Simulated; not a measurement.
```xyz
9

Al   -0.6474   -0.0298   -0.3521
Br    0.3809    2.5116   -0.5860
C     0.4788   -0.9202    0.9441
F    -2.2509    0.2574   -0.0725
H     0.1875    1.4533   -1.6302
H    -0.2579    0.0415   -1.9300
H     1.5351   -0.8448    0.6747
H     0.3477   -0.4864    1.9389
H     0.2263   -1.9827    1.0130
```

A transition-state structure; geometry: PBE0-D4/def2-TZVP.

Computed with RKS PBE0-D4/def2-TZVPP.

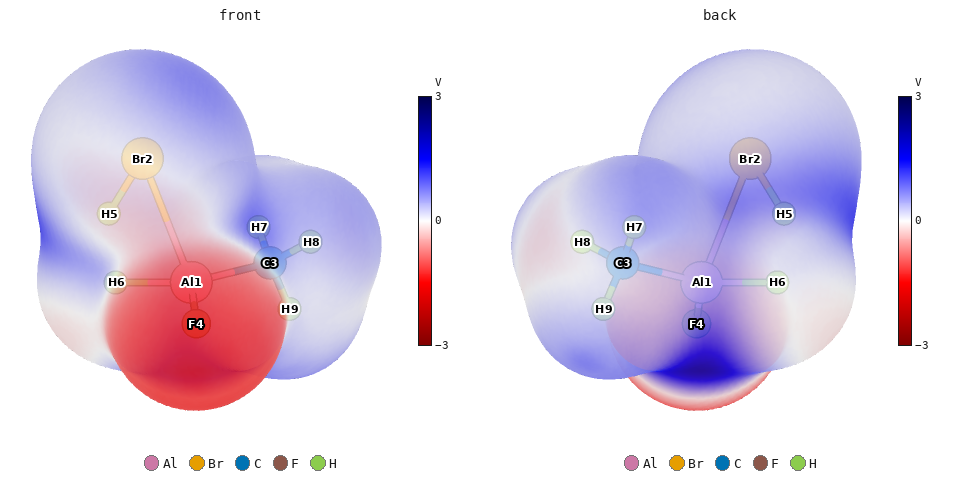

CH5AlBrF. The molecular electrostatic potential painted on the density surface at 0.001 e/bohr³, seen from the front and from behind; the colour scale runs from red (negative) to blue (positive).

**Which sites attract a positive test charge, and which a negative one?**

A positive charge is drawn to the negative regions and a negative charge to the positive ones. The most negative region (about −1.3 V) lies over F4, the most positive (about +2.0 V) over Al1.

Time and hardware: a run of the PBE0-D4/def2-TZVPP calculation behind this (9 atoms in its input) needed 1.1 s of wall time on 4 threads of AMD EPYC 9R45. The host was shared, so the time is rough. The program was a development build.
